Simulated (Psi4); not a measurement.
**Run report: SiH, geometry relaxation (part 1 of 2)**

- system: SiH, multiplicity 2
- method: wB97X-D/def2-TZVP, UKS (Psi4 1.11)

The geometry comes from this level: GFN2-xTB.

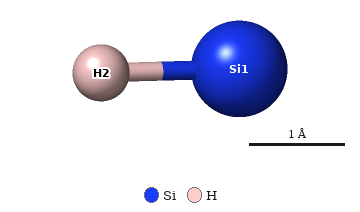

*The starting structure (ball-and-stick view, seen at a tilt; atoms are numbered from 1 in the order of the input).*

**Input file (job.py)**
```python
import psi4

psi4.set_memory(1600000000)
psi4.set_num_threads(1)
psi4.core.set_output_file('hsi.out', False)

mol = psi4.geometry("""
0 2
Si     0.000000     0.000000     0.000000
H      0.000000     0.000000     1.516560
units angstrom
symmetry c1
""")

psi4.set_options({
    'basis': 'def2-TZVP',
    'reference': 'uks',
    'puream': True,
    'scf_type': 'df',
    'dft_radial_points': 99,
    'dft_spherical_points': 590,
    'df_basis_scf': 'cc-pvtz-jkfit',
    'g_convergence': 'gau_tight',
    'geom_maxiter': 50,
    'maxiter': 150,
})

energy_value, wavefunction = psi4.optimize("wb97x-d", molecule=mol, return_wfn=True)
print(f'wb97x-d energy: {energy_value:.10f} Eh')
mol.save_xyz_file('final.xyz', False)
```

Run as:
```bash
python job.py
```

**What the program printed**
```
gradient() will perform analytic gradient computation.

   => Loading Basis Set <=

    Name: DEF2-TZVP
    Role: ORBITAL
    Keyword: BASIS

   => WB97X-D: Empirical Dispersion <=

    Chai and Head-Gordon Dispersion Correction

        s6 =       1.000000

         ---------------------------------------------------------
                                   SCF
                              UKS Reference
                        1 Threads,   1525 MiB Core
         ---------------------------------------------------------

  ==> Geometry <==

    Molecular point group: c1
    Full point group: C_inf_v

    Geometry (in Angstrom), charge = 0, multiplicity = 2:

       Center              X                  Y                   Z               Mass
    ------------   -----------------  -----------------  -----------------  -----------------
         SI           0.000000000000     0.000000000000    -0.052732110791    27.976926534650
         H            0.000000000000     0.000000000000     1.463827889209     1.007825032230

  Running in c1 symmetry.

  Rotational constants: A = ************  B =      7.53463  C =      7.53463 [cm^-1]
  Rotational constants: A = ************  B = 225882.42627  C = 225882.42627 [MHz]
  Nuclear repulsion =    4.885056278274516

  Charge       = 0
  Multiplicity = 2
  Electrons    = 15
  Nalpha       = 8
  Nbeta        = 7

  ==> Algorithm <==

  SCF Algorithm Type is DF.
  DIIS enabled.
  MOM disabled.
  Fractional occupation disabled.
  Guess Type is SAD.
  Energy threshold   = 1.00e-08
  Density threshold  = 1.00e-08
  Integral threshold = 1.00e-12

  ==> Primary Basis <==

  Basis Set: DEF2-TZVP
    Blend: DEF2-TZVP
    Number of shells: 17
    Number of basis functions: 43
    Number of Cartesian functions: 48
    Spherical Harmonics?: true
    Max angular momentum: 3

  ==> DFT Potential <==

   => LibXC <=

    Version 7.1.2

   => Composite Functional: WB97X-D <=

    wB97X-D Hyb-GGA Exchange-Correlation Functional

    Deriv               =              1
    GGA                 =           TRUE
    Meta                =          FALSE

    Exchange Hybrid     =           TRUE
    MP2 Hybrid          =          FALSE

   => Exchange-Correlation Functionals <=

    1.0000   wB97X-D range-separated functional

   => Exact (HF) Exchange <=

    0.7780            HF,LR [omega = 0.2000]
    0.2220               HF

   => LibXC Density Thresholds  <==

    XC_HYB_GGA_XC_WB97X_D:  1.00E-14

   => Molecular Quadrature <=

    Radial Scheme          =       TREUTLER
    Pruning Scheme         =           NONE
    Nuclear Scheme         =       TREUTLER

    Blocking Scheme        =         OCTREE
    BS radius alpha        =              1
    Pruning alpha          =              1
    Radial Points          =             99
    Spherical Points       =            590
    Total Points           =         111001
    Total Blocks           =            889
    Max Points             =            256
    Max Functions          =             43
    Weights Tolerance      =       1.00E-15

   => Loading Basis Set <=

    Name: CC-PVTZ-JKFIT
    Role: JKFIT
    Keyword: DF_BASIS_SCF

  ==> Integral Setup <==

  DFHelper Memory: AOs need 0.007 GiB; user supplied 0.991 GiB.
  SCF_SUBTYPE=INCORE selected. In-core MEM_DF algorithm will be used.
  Using in-core AOs.

  ==> MemDFJK: Density-Fitted J/K Matrices <==

    J tasked:                   Yes
    K tasked:                   Yes
    wK tasked:                  Yes
    Omega:                2.000E-01
    Memory [MiB]:              1014
    Algorithm:                 Core
    Schwarz Cutoff:           1E-12
    Mask sparsity (%):       0.0000
    Fitting Condition:        1E-10

   => Auxiliary Basis Set <=

  Basis Set: CC-PVTZ-JKFIT
    Blend: CC-PVTZ-JKFIT
    Number of shells: 47
    Number of basis functions: 151
    Number of Cartesian functions: 180
    Spherical Harmonics?: true
    Max angular momentum: 4

  Cached 100.0% of DFT collocation blocks in 0.127 [GiB].

  Minimum eigenvalue in the overlap matrix is 1.9180176871E-02.
  Reciprocal condition number of the overlap matrix is 4.8289333279E-03.
    Using symmetric orthogonalization.

  ==> Pre-Iterations <==

  SCF Guess: Superposition of Atomic Densities via on-the-fly atomic UHF (no occupation information).

   -------------------------
    Irrep   Nso     Nmo
   -------------------------
     A         43      43
   -------------------------
    Total      43      43
   -------------------------

  ==> Iterations <==

                           Total Energy        Delta E     RMS |[F,P]|

   @DF-UKS iter SAD:  -289.46241250996047   -2.89462e+02   0.00000e+00
   @DF-UKS iter   1:  -289.97040223823905   -5.07990e-01   5.44083e-03 DIIS/ADIIS
   @DF-UKS iter   2:  -289.97985388228250   -9.45164e-03   2.44755e-03 DIIS/ADIIS
   @DF-UKS iter   3:  -289.98120358139522   -1.34970e-03   1.58637e-04 DIIS/ADIIS
   @DF-UKS iter   4:  -289.98128740475346   -8.38234e-05   4.69579e-05 DIIS
   @DF-UKS iter   5:  -289.98129659949160   -9.19474e-06   8.64554e-06 DIIS
   @DF-UKS iter   6:  -289.98129694807147   -3.48580e-07   2.53827e-06 DIIS
   @DF-UKS iter   7:  -289.98129697856126   -3.04898e-08   1.13981e-06 DIIS
   @DF-UKS iter   8:  -289.98129698690065   -8.33938e-09   3.13364e-07 DIIS
   @DF-UKS iter   9:  -289.98129698750370   -6.03052e-10   5.78861e-08 DIIS
   @DF-UKS iter  10:  -289.98129698751973   -1.60298e-11   1.18226e-08 DIIS
   @DF-UKS iter  11:  -289.98129698752052   -7.95808e-13   2.27887e-09 DIIS
  Energy and wave function converged.

  ==> Post-Iterations <==

   Electrons on quadrature grid:
      Nalpha   =    7.9999999988 ; deviation = -1.153e-09
      Nbeta    =    6.9999999985 ; deviation = -1.495e-09
      Ntotal   =   14.9999999974 ; deviation = -2.648e-09

   @Spin Contamination Metric:   4.911878000E-03
   @S^2 Expected:                7.500000000E-01
   @S^2 Observed:                7.549118780E-01
   @S   Expected:                5.000000000E-01
   @S   Observed:                5.000000000E-01

    Orbital Energies [Eh]
    ---------------------

    Alpha Occupied:

       1A    -66.297241     2A     -5.417725     3A     -3.766508
       4A     -3.762336     5A     -3.756023     6A     -0.581068
       7A     -0.359379     8A     -0.264388

    Alpha Virtual:

       9A     -0.051085    10A      0.111073    11A      0.227765
      12A      0.258132    13A      0.263789    14A      0.268080
      15A      0.271043    16A      0.275248    17A      0.275800
      18A      0.281792    19A      0.420639    20A      0.560995
      21A      1.014606    22A      1.018988    23A      1.020991
      24A      1.026895    25A      1.034165    26A      1.037781
      27A      1.067128    28A      1.067896    29A      1.071458
      30A      1.074674    31A      1.079637    32A      1.230445
      33A      1.293933    34A      1.299023    35A      1.408321
      36A      1.959691    37A      1.962368    38A      2.323409
      39A      2.721003    40A      6.071771    41A      6.081604
      42A      6.167702    43A      9.493088

    Beta Occupied:

       1A    -66.293811     2A     -5.414637     3A     -3.764594
       4A     -3.754033     5A     -3.751244     6A     -0.551780
       7A     -0.344920

    Beta Virtual:

       8A     -0.043256     9A     -0.020993    10A      0.118155
      11A      0.227897    12A      0.268586    13A      0.274500
      14A      0.277743    15A      0.285558    16A      0.294894
      17A      0.300026    18A      0.301926    19A      0.428684
      20A      0.566206    21A      1.018341    22A      1.036803
      23A      1.037269    24A      1.040022    25A      1.040161
      26A      1.058756    27A      1.085808    28A      1.096467
      29A      1.097167    30A      1.099673    31A      1.099761
      32A      1.240217    33A      1.296298    34A      1.320147
      35A      1.413995    36A      1.960022    37A      1.970121
      38A      2.324388    39A      2.720587    40A      6.076901
      41A      6.098544    42A      6.171095    43A      9.500482

    Final Occupation by Irrep:
              A
    DOCC [     7 ]
    SOCC [     1 ]
    NA   [     8 ]
    NB   [     7 ]

  @DF-UKS Final Energy:  -289.98129698752052

   => Energetics <=

    Nuclear Repulsion Energy =              4.8850562782745159
    One-Electron Energy =                -411.1121706181521063
    Two-Electron Energy =                 131.5833613298933926
    DFT Exchange-Correlation Energy =     -15.3375385535679527
    Empirical Dispersion Energy =          -0.0000054239683476
    VV10 Nonlocal Energy =                  0.0000000000000000
    Total Energy =                       -289.9812969875204089

  UHF NO Occupations:
  HONO-2 :    6  A 1.9998449
  HONO-1 :    7  A 1.9976979
  HONO-0 :    8  A 1.0000000
  LUNO+0 :    9  A 0.0023021
  LUNO+1 :   10  A 0.0001551
  LUNO+2 :   11  A 0.0000010
  LUNO+3 :   12  A 0.0000001

Computation Completed

Properties will be evaluated at   0.000000,   0.000000,   0.000000 [a0]

Properties computed using the SCF density matrix

 Multipole Moments:

 ------------------------------------------------------------------------------------
     Multipole            Electronic (a.u.)      Nuclear  (a.u.)        Total (a.u.)
 ------------------------------------------------------------------------------------

 L = 1.  Multiply by 2.5417464519 to convert [e a0] to [Debye]
 Dipole X            :          0.0000000            0.0000000            0.0000000
 Dipole Y            :          0.0000000            0.0000000            0.0000000
 Dipole Z            :         -1.2958828            1.3711443            0.0752615
 Magnitude           :                                                    0.0752615

 ------------------------------------------------------------------------------------

	total time  =          3 seconds =       0.05 minutes

         ------------------------------------------------------------
                                   SCF GRAD
         ------------------------------------------------------------

  ==> Geometry <==

    Molecular point group: c1
    Full point group: C_inf_v

    Geometry (in Angstrom), charge = 0, multiplicity = 2:

       Center              X                  Y                   Z               Mass
    ------------   -----------------  -----------------  -----------------  -----------------
         SI           0.000000000000     0.000000000000    -0.052732110791    27.976926534650
         H            0.000000000000     0.000000000000     1.463827889209     1.007825032230

  Nuclear repulsion =    4.885056278274516

  ==> Basis Set <==

  Basis Set: DEF2-TZVP
    Blend: DEF2-TZVP
    Number of shells: 17
    Number of basis functions: 43
    Number of Cartesian functions: 48
    Spherical Harmonics?: true
    Max angular momentum: 3

  ==> DFJKGrad: Density-Fitted SCF Gradients <==

    Gradient:                    1
    J tasked:                  Yes
    K tasked:                  Yes
    wK tasked:                 Yes
    Omega:               2.000E-01
    Integrals threads:           1
    Memory [MiB]:             1144
    Schwarz Cutoff:          1E-12
    Fitting Condition:       1E-10

   => Auxiliary Basis Set <=

  Basis Set: CC-PVTZ-JKFIT
    Blend: CC-PVTZ-JKFIT
    Number of shells: 47
    Number of basis functions: 151
    Number of Cartesian functions: 180
    Spherical Harmonics?: true
    Max angular momentum: 4

   => Molecular Quadrature <=

    Radial Scheme          =       TREUTLER
    Pruning Scheme         =           NONE
    Nuclear Scheme         =       TREUTLER

    Blocking Scheme        =         OCTREE
    BS radius alpha        =              1
    Pruning alpha          =              1
    Radial Points          =             99
    Spherical Points       =            590
    Total Points           =         111001
    Total Blocks           =            889
    Max Points             =            256
    Max Functions          =             43
    Weights Tolerance      =       1.00E-15

  -Total Gradient:
     Atom            X                  Y                   Z
    ------   -----------------  -----------------  -----------------
       1       -0.000000000000    -0.000000000000     0.002490850798
       2       -0.000000000000     0.000000000000    -0.002435907746

	total time  =          1 seconds =       0.02 minutes

    			-----------------------------------------

    			 OPTKING 3.0: for geometry optimizations

    			        with contributions from

    			-----------------------------------------

	                            ===> Fragment 1 <==

	 Z (Atomic Numbers)          Masses                          Geom
	      14.000000            27.976927          0.00000000  0.00000000 -0.09964925
	       1.000000             1.007825          0.00000000  0.00000000  2.76623381

	 - Coordinate -           - BOHR/RAD -       - ANG/DEG -
	 R(1,2)           =         2.865883           1.516560

	        --- Internal Coordinate Step in ANG or DEG, aJ/ANG or AJ/DEG ---
	-------------------------------------------------------------------------------
	           Coordinate      Previous         Force          Change          New
	           ----------      --------        ------          ------        ------
	               R(1,2)       1.51656        0.02030        0.00807       1.52463
	-------------------------------------------------------------------------------

	                                 ==> Convergence Check <==

	Measures of convergence in internal coordinates in au.

	Criteria marked as inactive (o), active & met (*), and active & unmet ( ).

	----------------------------------------------------------------------------------------------~
	   Step    Total Energy     Delta E     Max Force     RMS Force      Max Disp      RMS Disp   ~
	----------------------------------------------------------------------------------------------~
	  Convergence Criteria              o    1.50e-05 *    1.00e-05 *    6.00e-05 *    4.00e-05 *~
	----------------------------------------------------------------------------------------------~
	     1    -289.98129699   -2.90e+02 o    2.46e-03      2.46e-03      1.52e-02      1.52e-02    ~
	----------------------------------------------------------------------------------------------

Next Geometry in Ang
	Fragment 1 (Ang)

	   Si   0.0000000000   0.0000000000  -0.0567657758
	    H   0.0000000000   0.0000000000   1.4678615543

    Structure for next step:
    Molecular point group: c1
    Full point group: C_inf_v

    Geometry (in Angstrom), charge = 0, multiplicity = 2:

    SI           0.000000000000     0.000000000000    -0.053012618878
    H            0.000000000000     0.000000000000     1.471614711227

gradient() will perform analytic gradient computation.

  ==> Geometry <==

    Molecular point group: c1
    Full point group: C_inf_v

    Geometry (in Angstrom), charge = 0, multiplicity = 2:

       Center              X                  Y                   Z               Mass
    ------------   -----------------  -----------------  -----------------  -----------------
         SI           0.000000000000     0.000000000000    -0.053012618878    27.976926534650
         H            0.000000000000     0.000000000000     1.471614711227     1.007825032230

  Running in c1 symmetry.

  Rotational constants: A = ************  B =      7.45510  C =      7.45510 [cm^-1]
  Rotational constants: A = ************  B = 223498.30664  C = 223498.30664 [MHz]
  Nuclear repulsion =    4.859207757261193

  Charge       = 0
  Multiplicity = 2
  Electrons    = 15
  Nalpha       = 8
  Nbeta        = 7

  ==> Algorithm <==

  SCF Algorithm Type is DF.
  DIIS enabled.
  MOM disabled.
  Fractional occupation disabled.
  Guess Type is READ.
  Energy threshold   = 1.00e-08
  Density threshold  = 1.00e-08
  Integral threshold = 1.00e-12

   => Molecular Quadrature <=

    Radial Scheme          =       TREUTLER
    Pruning Scheme         =           NONE
    Nuclear Scheme         =       TREUTLER

    Blocking Scheme        =         OCTREE
    BS radius alpha        =              1
    Pruning alpha          =              1
    Radial Points          =             99
    Spherical Points       =            590
    Total Points           =         111005
    Total Blocks           =            887
    Max Points             =            256
    Max Functions          =             43
    Weights Tolerance      =       1.00E-15

   => Loading Basis Set <=

    Name: DEF2-TZVP
    Role: ORBITAL
    Keyword: BASIS

  Reading orbitals from file scr/hsi.default.895346.180.npy, no projection.

   => Auxiliary Basis Set <=

  Basis Set: CC-PVTZ-JKFIT
    Blend: CC-PVTZ-JKFIT
    Number of shells: 47
    Number of basis functions: 151
    Number of Cartesian functions: 180
    Spherical Harmonics?: true
    Max angular momentum: 4

  Cached 100.0% of DFT collocation blocks in 0.127 [GiB].

  Minimum eigenvalue in the overlap matrix is 1.9521324904E-02.
  Reciprocal condition number of the overlap matrix is 4.9237788112E-03.
    Using symmetric orthogonalization.

  ==> Pre-Iterations <==
```

Cost: the Psi4 run behind this (2 atoms in its input) needed 9.9 s on one thread of Intel Xeon Platinum 8488C (Sapphire Rapids). The host was shared with other jobs.
